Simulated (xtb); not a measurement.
## Energy and gradient calculation, with input and output: C$_{3}$H$_{8}$SSe

- system: C$_{3}$H$_{8}$SSe, SMILES CC([SeH])CS
- method: GFN2-xTB (xtb 6.7.1)

A bond length was changed on purpose from its optimised value.

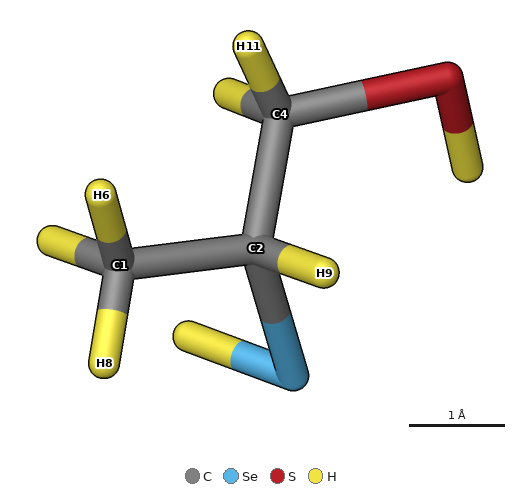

**Figure 1.** The structure (stick view, seen at a tilt; atoms are numbered from 1 in the order of the input). Bond lengths as drawn: C–C 1.52 Å, C–H 1.09 to 1.25 Å, C–S 1.82 Å, C–Se 2.00 Å, H–S 1.33 Å and H–Se 1.45 Å.

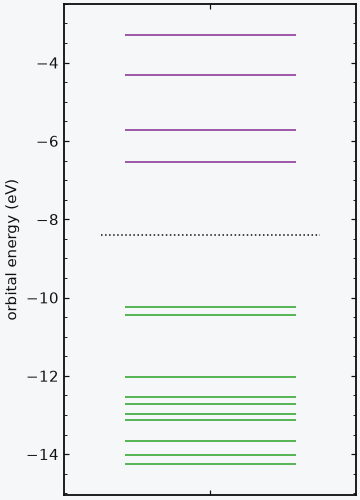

**Figure 2.** Orbital energies near the frontier; the dotted line parts filled from empty levels, and levels within 0.02 eV of each other stand side by side. Highest filled −10.24 eV, lowest empty −6.55 eV, 3.69 eV apart.

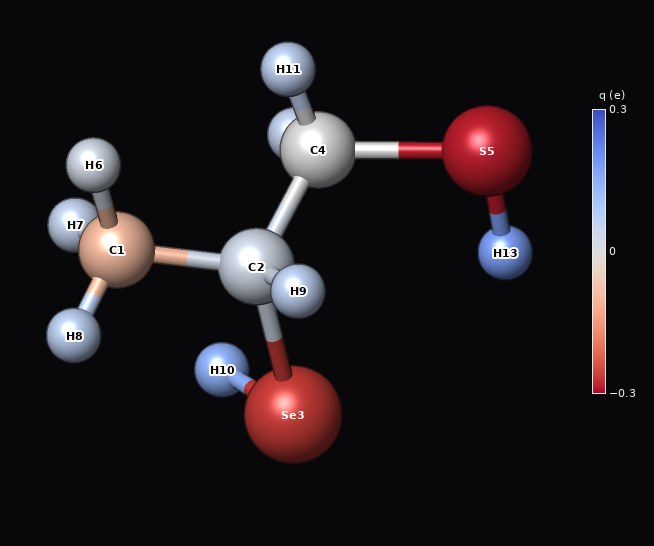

**Figure 3.** Mulliken charges, as the colour of each atom (ball-and-stick view, seen at a tilt; atoms are numbered from 1 in the order of the input). By element: C −0.09 to +0.03, Se −0.26, S −0.29 and H +0.02 to +0.18 e.

These pictures come from the run below.

Input (coord)
```
$coord angs
    -1.3961320    -0.1353710     0.6608260  C
    -0.1710420     0.5025690     0.0281060  C
     0.8841180     1.4806090     1.4173460  Se
     0.6842880    -0.5237010    -0.6953240  C
     1.9441280     0.2196390    -1.7842340  S
    -2.1264600    -0.6340400    -0.2251500  H
    -1.1038020    -0.9242410     1.3526460  H
    -1.9735320     0.6080290     1.2060460  H
    -0.4674120     1.2939090    -0.6683140  H
     1.0483280     0.3222990     2.2713060  H
     0.0579480    -1.1159810    -1.3642540  H
     1.1833880    -1.1959810     0.0050960  H
     2.5790480     0.8826090    -0.8176540  H
$end
```

Run as:
```bash
xtb coord --grad --gfn 2 --json --parallel 1 > run.log
```

Log
```
* xtb version 6.7.1
   ID    Z sym.   atoms
    1    6 C      1, 2, 4
    2   34 Se     3
    3   16 S      5
    4    1 H      6-13

           -------------------------------------------------
          |                Calculation Setup                |
           -------------------------------------------------

          program call               : xtb coord --grad --gfn 2 --json --parallel 1
          coordinate file            : coord
          omp threads                :                     1

           -------------------------------------------------
          |                 G F N 2 - x T B                 |
           -------------------------------------------------

      * Hamiltonian:
        H0-scaling (s, p, d)           1.850000    2.230000    2.230000
        zeta-weighting                 0.500000
      * Dispersion:
        s8                             2.700000
        a1                             0.520000
        a2                             5.000000
        s9                             5.000000
      * Repulsion:
        kExp                           1.500000    1.000000
        rExp                           1.000000
      * Coulomb:
        alpha                          2.000000
        third order                    shell-resolved
        anisotropic                    true
        a3                             3.000000
        a5                             4.000000
        cn-shift                       1.200000
        cn-exp                         4.000000
        max-rad                        5.000000

          ...................................................
          :                      SETUP                      :
          :.................................................:
          :  # basis functions                  40          :
          :  # atomic orbitals                  38          :
          :  # shells                           20          :
          :  # electrons                        32          :
          :  max. iterations                   250          :
          :  Hamiltonian                  GFN2-xTB          :
          :  restarted?                      false          :
          :  GBSA solvation                  false          :
          :  PC potential                    false          :
          :  electronic temp.          300.0000000     K    :
          :  accuracy                    1.0000000          :
          :  -> integral cutoff          0.2500000E+02      :
          :  -> integral neglect         0.1000000E-07      :
          :  -> SCF convergence          0.1000000E-05 Eh   :
          :  -> wf. convergence          0.1000000E-03 e    :
          :  Broyden damping             0.4000000          :
          :  net charge                          0          :
          :  unpaired electrons                  0          :
          ...................................................

 iter      E             dE          RMSdq      gap      omega  full diag
   1    -16.9873812 -0.169874E+02  0.459E+00    4.38       0.0  T
   2    -17.0337961 -0.464149E-01  0.354E+00    3.78       1.0  T
   3    -17.0409686 -0.717253E-02  0.157E+00    3.85       1.0  T
   4    -17.0416016 -0.632961E-03  0.358E-01    3.69       1.0  T
   5    -17.0416467 -0.451512E-04  0.194E-01    3.70       1.0  T
   6    -17.0416980 -0.512712E-04  0.476E-02    3.69       1.0  T
   7    -17.0416992 -0.123992E-05  0.318E-02    3.69       1.0  T
   8    -17.0417001 -0.849100E-06  0.109E-02    3.69       2.5  T
   9    -17.0417002 -0.110891E-06  0.219E-03    3.69      12.7  T
  10    -17.0417002 -0.545602E-08  0.939E-04    3.69      29.5  T
  11    -17.0417002 -0.345985E-09  0.213E-04    3.69     130.0  T

   *** convergence criteria satisfied after 11 iterations ***

         #    Occupation            Energy/Eh            Energy/eV
      -------------------------------------------------------------
         1        2.0000           -0.7568184             -20.5941
       ...           ...                  ...                  ...
        10        2.0000           -0.4828024             -13.1377
        11        2.0000           -0.4771270             -12.9833
        12        2.0000           -0.4673829             -12.7181
        13        2.0000           -0.4606857             -12.5359
        14        2.0000           -0.4419965             -12.0273
        15        2.0000           -0.3840157             -10.4496
        16        2.0000           -0.3763303             -10.2405 (HOMO)
        17                         -0.2406531              -6.5485 (LUMO)
        18                         -0.2103621              -5.7242
        19                         -0.1585814              -4.3152
        20                         -0.1212401              -3.2991
        21                         -0.0403168              -1.0971
       ...                                ...                  ...
        38                          0.8606306              23.4190
      -------------------------------------------------------------
                  HL-Gap            0.1356772 Eh            3.6920 eV
             Fermi-level           -0.3084917 Eh           -8.3945 eV

 SCC (total)                   0 d,  0 h,  0 min,  0.006 sec
 SCC setup                      ...        0 min,  0.000 sec (  1.141%)
 Dispersion                     ...        0 min,  0.000 sec (  0.706%)
 classical contributions        ...        0 min,  0.000 sec (  0.241%)
 integral evaluation            ...        0 min,  0.001 sec ( 17.515%)
 iterations                     ...        0 min,  0.003 sec ( 46.004%)
 molecular gradient             ...        0 min,  0.002 sec ( 32.950%)
 printout                       ...        0 min,  0.000 sec (  1.327%)

         :::::::::::::::::::::::::::::::::::::::::::::::::::::
         ::                     SUMMARY                     ::
         :::::::::::::::::::::::::::::::::::::::::::::::::::::
         :: total energy             -16.898493913931 Eh    ::
         :: gradient norm              0.079835500981 Eh/a0 ::
         :: HOMO-LUMO gap              3.691965492342 eV    ::
         ::.................................................::
         :: SCC energy               -17.041684709762 Eh    ::
         :: -> isotropic ES            0.007060276056 Eh    ::
         :: -> anisotropic ES          0.001866896987 Eh    ::
         :: -> anisotropic XC          0.011179670596 Eh    ::
         :: -> dispersion             -0.009369249646 Eh    ::
         :: repulsion energy           0.143190795831 Eh    ::
         :: add. restraining           0.000000000000 Eh    ::
         :: total charge               0.000000000000 e     ::
         :::::::::::::::::::::::::::::::::::::::::::::::::::::

           -------------------------------------------------
          |                Property Printout                |
           -------------------------------------------------

    * Orbital Energies and Occupations

         #    Occupation            Energy/Eh            Energy/eV
      -------------------------------------------------------------
         1        2.0000           -0.7568184             -20.5941
       ...           ...                  ...                  ...
         4        2.0000           -0.6157873             -16.7564
         5        2.0000           -0.5847867             -15.9129
         6        2.0000           -0.5427321             -14.7685
         7        2.0000           -0.5238408             -14.2544
         8        2.0000           -0.5153651             -14.0238
         9        2.0000           -0.5025319             -13.6746
        10        2.0000           -0.4828024             -13.1377
        11        2.0000           -0.4771270             -12.9833
        12        2.0000           -0.4673829             -12.7181
        13        2.0000           -0.4606857             -12.5359
        14        2.0000           -0.4419965             -12.0273
        15        2.0000           -0.3840157             -10.4496
        16        2.0000           -0.3763303             -10.2405 (HOMO)
        17                         -0.2406531              -6.5485 (LUMO)
        18                         -0.2103621              -5.7242
        19                         -0.1585814              -4.3152
        20                         -0.1212401              -3.2991
        21                         -0.0403168              -1.0971
        22                         -0.0331074              -0.9009
        23                         -0.0212391              -0.5779
        24                         -0.0085085              -0.2315
        25                         -0.0050696              -0.1380
        26                          0.0072425               0.1971
        27                          0.0471626               1.2834
       ...                                ...                  ...
        38                          0.8606306              23.4190
      -------------------------------------------------------------
                  HL-Gap            0.1356772 Eh            3.6920 eV
             Fermi-level           -0.3084917 Eh           -8.3945 eV

     #   Z          covCN         q      C6AA      α(0)
     1   6 C        3.700    -0.092    22.426     6.772
     2   6 C        3.857     0.025    20.112     6.378
     3  34 Se       1.943    -0.260   244.624    27.253
     4   6 C        3.822     0.002    20.534     6.449
     5  16 S        1.917    -0.285   153.375    20.844
     6   1 H        0.840     0.021     2.740     2.595
     7   1 H        0.925     0.049     2.336     2.390
     8   1 H        0.925     0.063     2.170     2.303
     9   1 H        0.924     0.058     2.224     2.332
    10   1 H        0.924     0.137     1.481     1.903
    11   1 H        0.925     0.057     2.234     2.337
    12   1 H        0.924     0.050     2.315     2.379
    13   1 H        0.923     0.175     1.233     1.736

 Mol. C6AA /au·bohr⁶  :       2821.362923
 Mol. C8AA /au·bohr⁸  :     109956.010743
 Mol. α(0) /au        :         85.673802

Wiberg/Mayer (AO) data.
largest (>0.10) Wiberg bond orders for each atom

 ---------------------------------------------------------------------------
     #   Z sym  total        # sym  WBO       # sym  WBO       # sym  WBO
 ---------------------------------------------------------------------------
     1   6 C    3.992 --     2 C    1.016     7 H    0.982     8 H    0.980
                             6 H    0.971
     2   6 C    3.979 --     1 C    1.016     4 C    1.009     3 Se   0.975
                             9 H    0.954
     3  34 Se   2.081 --     2 C    0.975    10 H    0.966
     4   6 C    3.980 --     2 C    1.009     5 S    1.002    12 H    0.972
                            11 H    0.963
     5  16 S    2.020 --     4 C    1.002    13 H    0.948
     6   1 H    1.000 --     1 C    0.971
     7   1 H    0.998 --     1 C    0.982
     8   1 H    0.996 --     1 C    0.980
     9   1 H    0.997 --     2 C    0.954
    10   1 H    0.981 --     3 Se   0.966
    11   1 H    0.997 --     4 C    0.963
    12   1 H    0.997 --     4 C    0.972
    13   1 H    0.969 --     5 S    0.948
 ---------------------------------------------------------------------------

Topologies differ in total number of bonds
Writing topology from bond orders to xtbtopo.mol

molecular dipole:
                 x           y           z       tot (Debye)
 q only:       -0.471      -0.556       0.504
   full:       -0.768      -0.720       0.557       3.027
molecular quadrupole (traceless):
                xx          xy          yy          xz          yz          zz
 q only:        2.016      -0.770      -0.427       2.712      -2.287      -1.588
  q+dip:        1.412      -2.380       1.478       4.938      -3.161      -2.890
   full:        1.058      -1.334       1.332       5.196      -3.139      -2.390

           -------------------------------------------------
          | TOTAL ENERGY              -16.898493913931 Eh   |
          | GRADIENT NORM               0.079835500981 Eh/α |
          | HOMO-LUMO GAP               3.691965492342 eV   |
           -------------------------------------------------

------------------------------------------------------------------------
------------------------------------------------------------------------
 total:
 *  cpu-time:     0 d,  0 h,  0 min,  0.012 sec
 * ratio c/w:     0.999 speedup
 SCF:
 *  cpu-time:     0 d,  0 h,  0 min,  0.006 sec
 * ratio c/w:     0.998 speedup
```

Results in brief

```tsv
quantity	value
outcome	converged
electrons treated	32
total energy	−16.898494 hartree
dispersion energy	−0.009369 hartree
basis functions	40
largest force	3.192 eV/Å
HOMO	−10.24 eV
LUMO	−6.55 eV
dipole moment	3.03 D
hardware	1 thread of Intel Xeon (Granite Rapids), 96 GiB of memory available, shared host
peak memory	0.071 GiB
```
